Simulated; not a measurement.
# SiH2Rh: relaxing a made-up structure, part 2 of 2

This structure for SiH2Rh is made up. Its elements were placed in a known structure type with a cell scaled to their sizes. What cell does the guess relax to, and how far off was it?

DFT, PBE, plane-wave PAW, files of the set soft_1, scalar-relativistic, no spin, cell and ions relaxed at zero pressure; PAW set soft_1 (the session's first sound run).

So far: Set-up; Relaxing cell and atoms.

## Step 3: Bands of the relaxed cell

A second self-consistent run takes a narrower smearing and the mesh shown in its input; the bands follow along the standard path of the relaxed lattice.

This step: DFT, PBE, plane-wave PAW, files of the set soft_1, scalar-relativistic, no spin, bands and density of states at the relaxed cell; PAW set soft_1.

Input file input.yaml:

```yaml
crystal:
  lattice:
    - [3.7736386521, 0.0, -0.6933290636]
    - [0.0, 2.7711919049, 0.0]
    - [-1.1690201013, 0.0, 6.9660705566]
  atoms:
    - { symbol: Rh, position: [0.8060268548, 0.0, 0.1977388066] }
    - { symbol: Rh, position: [0.1939731452, 0.0, 0.8022611934] }
    - { symbol: Si, position: [0.3722310211, 0.5, 0.3130084534] }
    - { symbol: Si, position: [0.6277689789, 0.5, 0.6869915466] }
    - { symbol: H, position: [0.5, 0.0, 0.5] }
    - { symbol: H, position: [0.5, 0.5, 0.0] }
    - { symbol: H, position: [0.0, 0.0, 0.5] }
    - { symbol: H, position: [0.0, 0.0, 0.0] }
kpoints:
  mp_grid: { grid: [8, 12, 6] }
  band_path:
    path:
      - [[0.0, 0.0, 0.0], [0.0, 0.0, -0.5], [-0.46099032, 0.0, -0.21061029], [-0.5, 0.0, 0.0], [-0.5, -0.5, 0.0], [-0.53900968, -0.5, 0.21061029], [-0.5, -0.5, 0.5], [-0.5, 0.0, 0.5], [-0.53900968, 0.0, 0.21061029]]
      - [[-0.46099032, -0.5, -0.21061029], [0.0, -0.5, -0.5], [0.0, -0.5, 0.0]]
      - [[0.0, 0.0, -0.5], [0.0, -0.5, -0.5]]
    npoints: 7
scf:
  occupations: { method: fermi_dirac, width: 0.03 }
  n_extra_bands: 12
hamiltonian:
  xc: pbe
  pseudopotentials: { kind: paw, paw: { folder: soft_1 } }
output:
  forces: true
  stress: true
  write_bands: true
  dos: { projected: true }
  write_density: true
  write_potential: true
  elf: true
  volumetric_format: npy
```

On the command line:

```sh
> dft run input.yaml --threads 4 --pin off --max-ram 10240MiB --backend cpu --events-out ev --progress --plain --runs-dir out
```

Numbers of over 12 decimals in the logs are rounded to 6 here.

The program printed:

```text
[...]
Crystal: 8 atoms, lattice volume = 70.601 Å³
Basis set: ecut = 420 eV, 1383 PW (Γ), exchange–correlation on 54×40×96 points (8 copies of the dense FFT grid, shifted against one another)
Bands: 35, of which v1, the nominal top of the filled ones, is band 23 counted from 1 (22 counted from 0)
Symmetry: 4 space group operations
[...]
k-points: 182 of 576
[...]
SCF iter   1: F=—  HF=-14143.222552 eV  |F-HF|=—  |Δ(HF+E_count)|=         —  Δρ=1.31e-1  dr2=1.95e1  ethr=3.10e-3  ⟨swp⟩=6.0  Hψ=29040  notcnv=0  defer=86
[...]
SCF iter   9: F=-14140.299433 eV  HF=-14140.299433 eV  |F-HF|=1.22e-9  |Δ(HF+E_count)|=  9.31e-10  Δρ=2.67e-6  dr2=4.68e-9  ethr=2.17e-10  ⟨swp⟩=14.4  Hψ=42649  notcnv=0
SCF 1 converged in 9 iterations: F = -14140.299433 eV  dr2 = 4.68e-9
[...]
NSCF: frozen V_eff on 80 k-points
SCF converged after 9 iterations
Free energy (F): -14140.299433 eV
[...]
Internal energy: -14140.292178 eV  (E = F + TS)
E sigma→0 (E₀):  -14140.295805 eV
Entropy (-TS):   -0.007255 eV (-0.907 meV/atom)
Fermi energy:    13.300891 eV
[...]
--- Forces (eV/Å), atoms counted from 1 ---
  atom   1  Rh    -0.00978677    -0.00000000    -0.01575617
  atom   2  Rh     0.00978677     0.00000000     0.01575617
  atom   3  Si     0.04702368    -0.00000000     0.18233784
  atom   4  Si    -0.04702368     0.00000000    -0.18233784
  atom   5  H      0.00000000     0.00000000     0.00000000
  atom   6  H      0.00000000     0.00000000     0.00000000
  atom   7  H      0.00000000     0.00000000    -0.00000000
  atom   8  H      0.00000000     0.00000000    -0.00000000
  max |Σ_I F_I| component: 2.78e-17 eV/Å
--- Stress (GPa, compression-positive) ---
        0.225193      -0.000000      -0.166459
       -0.000000       0.706042      -0.000000
       -0.166457      -0.000000      -0.654165
  P = ⅓ Tr σ = 0.0924 GPa (0.924 kbar)
--- Band table (eV; the first three rows and the last of 182) ---
  k-point 0: bands = [... 19 lower, 11.6349, 11.8061, 12.2576, 12.2929, 13.8384, 16.2217, 16.7748, 18.4319, ... 8 higher]
  k-point 1: bands = [... 19 lower, 11.6375, 11.8199, 11.9716, 12.2349, 14.0411, 15.7824, 17.5517, 18.4988, ... 8 higher]
  k-point 2: bands = [... 19 lower, 11.5083, 11.6425, 11.8544, 12.1831, 14.3367, 15.4446, 17.7634, 18.6541, ... 8 higher]
  k-point 181: bands = [... 19 lower, 11.2705, 11.6922, 12.5543, 13.4053, 13.5014, 13.8873, 14.9268, 16.5095, ... 8 higher]
```

Run time: 9.6 s. Hardware: 4 threads of AMD EPYC 7R13 (Zen 3), shared host; peak memory 0.68 GiB; 35 s of CPU time.

Reading the cycles: dr2 is the Hartree energy of the density residual (eV), the measure of convergence; HF is the Harris–Foulkes estimate of the energy, which meets the free energy F at convergence.

This step gave:

```
free energy             : -14140.2994 eV
energy at zero smearing : -14140.2958 eV
smearing term TS        : 0.007255 eV
Fermi energy            : 13.30 eV
pressure                : 0.09236 GPa
```

From bands.tsv, the bands that come nearest the Fermi level along the path, at its corners, in eV from the Fermi level:

```
point  band 20  band 21  band 22  band 23  band 24  band 25  band 26  band 27
    Γ    -1.67    -1.49    -1.04    -1.01     0.54     2.92     3.47     5.13
    Y    -1.78    -1.66    -1.42    -1.15     1.12     2.08     4.22     5.45
    H    -2.09    -1.55    -1.34    -1.09    -0.09     1.54     4.34     5.34
    C    -2.10    -1.66    -1.32    -1.11     0.32     1.41     3.99     5.51
    E    -2.08    -1.86    -1.33    -0.60     0.88     1.09     1.76     3.46
   M1    -2.20    -1.87    -0.83    -0.39     0.45     1.24     1.73     3.20
    A    -2.03    -1.61    -0.75     0.10     0.20     0.59     1.63     3.21
    X    -2.14    -1.38    -1.29    -1.05    -0.76     2.38     3.79     5.09
   H1    -2.09    -1.55    -1.34    -1.09    -0.09     1.54     4.34     5.34
    M    -2.20    -1.87    -0.83    -0.39     0.45     1.24     1.73     3.20
    D    -2.15    -1.23    -0.88     0.12     1.43     1.69     2.76     4.18
    Z    -2.11    -1.38    -1.21     0.60     1.22     1.85     3.12     4.13
    Y    -1.78    -1.66    -1.42    -1.15     1.12     2.08     4.22     5.45
    D    -2.15    -1.23    -0.88     0.12     1.43     1.69     2.76     4.18
```

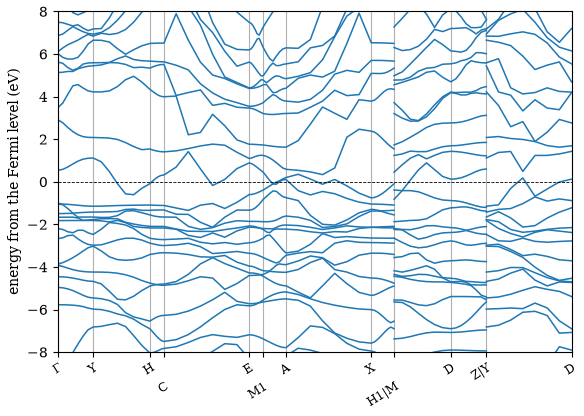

Bands along the path. 9 bands lie wholly below the window drawn.

Counts of states for the cell as run, both spins, by energy window (eV from the Fermi level):

```
from  to  total
  -8  -7   1.82
  -7  -6   1.84
  -6  -5   2.94
  -5  -4   3.75
  -4  -3   4.02
  -3  -2   5.51
  -2  -1   4.42
  -1   0   2.07
   0   1   1.56
   1   2   2.00
   2   3   1.80
   3   4   2.08
   4   5   2.63
   5   6   2.27
```

A further 19.6 states lie below the table's range.

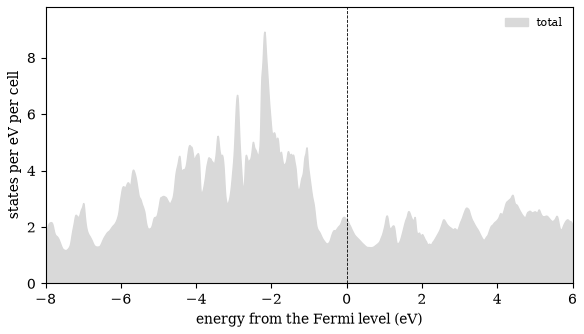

Total density of states, smoothed over about 0.04 eV.

Force by atom:

```csv
atom,x (eV/Å),y (eV/Å),z (eV/Å),size
Rh1,-0.010,0.000,-0.016,0.019
Rh2,0.010,0.000,0.016,0.019
Si3,0.047,0.000,0.182,0.188
Si4,-0.047,0.000,-0.182,0.188
H5,0.000,0.000,0.000,0.000
H6,0.000,0.000,0.000,0.000
H7,0.000,0.000,0.000,0.000
H8,0.000,0.000,0.000,0.000
```

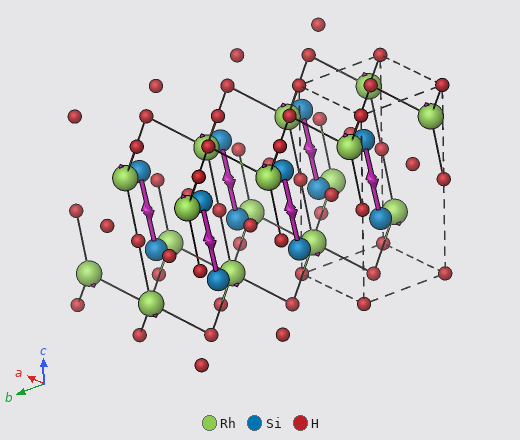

Force as arrows, the longest 0.188 eV/Å. Bonds to atoms that aren't drawn are left out. 2×3×1 cells are drawn. Some periodic images of atoms are drawn too.

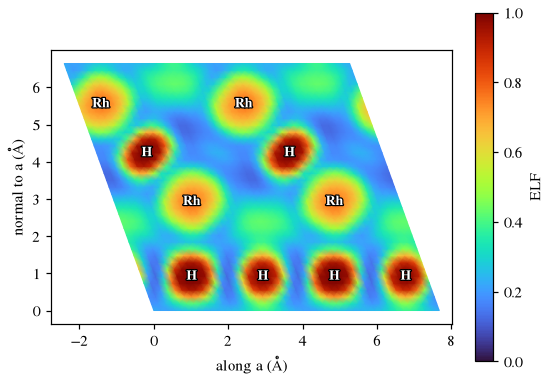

ELF in the ac plane at fractional y = 0.000, with atoms of Rh and H within 0.2 Å of it. It is the smooth field of the valence electrons, not physical close to the nuclei. The map starts off the cell's origin, so that atoms lie inside it.

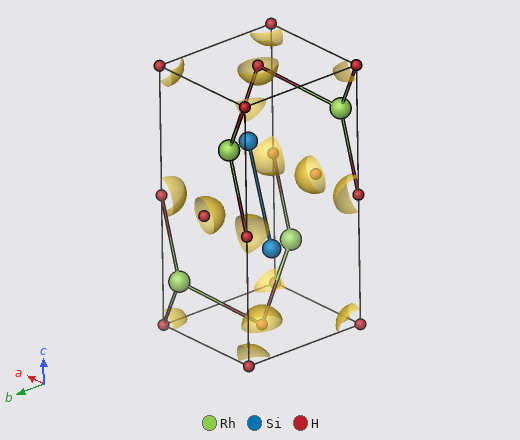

Surface of ELF = 0.85. Bonds to atoms that aren't drawn are left out.

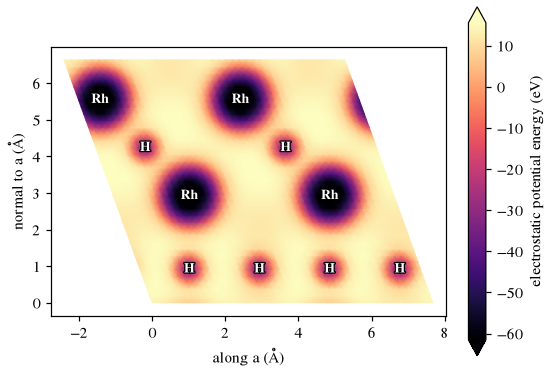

Electrostatic potential energy in the ac plane at fractional y = 0.000, with atoms of Rh and H within 0.2 Å of it. With pseudopotentials it is smooth inside the atoms' cores, unlike the true potential. The map starts off the cell's origin, so that atoms lie inside it.

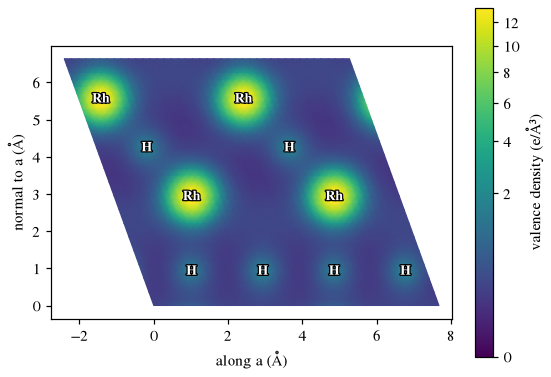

Valence density in the ac plane at fractional y = 0.000, with atoms of Rh and H within 0.2 Å of it. It is the smooth field of the valence electrons, not physical close to the nuclei. The map starts off the cell's origin, so that atoms lie inside it. The colour scale is stretched toward low values.

## Step 4: Summary of results

```yaml
space_group_relaxed: P2/m
conventional_cell: a = 3.837, b = 2.771, c = 6.792 Å; α = 90.0°, β = 102.1°, γ = 90.0°
volume_per_atom: 8.83 Å³ (guess 7.56)
```

SiH2Rh relaxes to P2/m with a = 3.837, b = 2.771 and c = 6.792 Å. The guessed volume was 14 % too small. The space group P2/m was held in the relaxation, so the end point is a stationary structure within it and may be a saddle against distortions or other arrangements. Bands cross the Fermi level, so it is a metal or semimetal at this level. On the 8×12×6 mesh with the narrower smearing (relaxed on 6×9×6) the largest force component is 0.182 eV/Å and the largest stress component is 0.706 GPa, against the relaxation's thresholds of 0.015 eV/Å and 0.05 GPa. The cutoff wasn't tested. A vector of the cell changed its length by 50 %, so the starting arrangement is largely lost and the mesh was laid for another shape. No dispersion term is used, so weakly bound directions may come out too long. The runs have no spin, and magnetism wasn't tested. Nothing here tests whether the compound is stable against decomposition.

[Logs are printed without paths, hosts, clocks, repeated set-up lines and the standing remarks that a program may print on its own settings, such as how far it seeks lower states.]

[Hosts, paths, dates, database ids (printed as entryN), source tags and the programs' standing remarks are cut or masked in the printed files.]
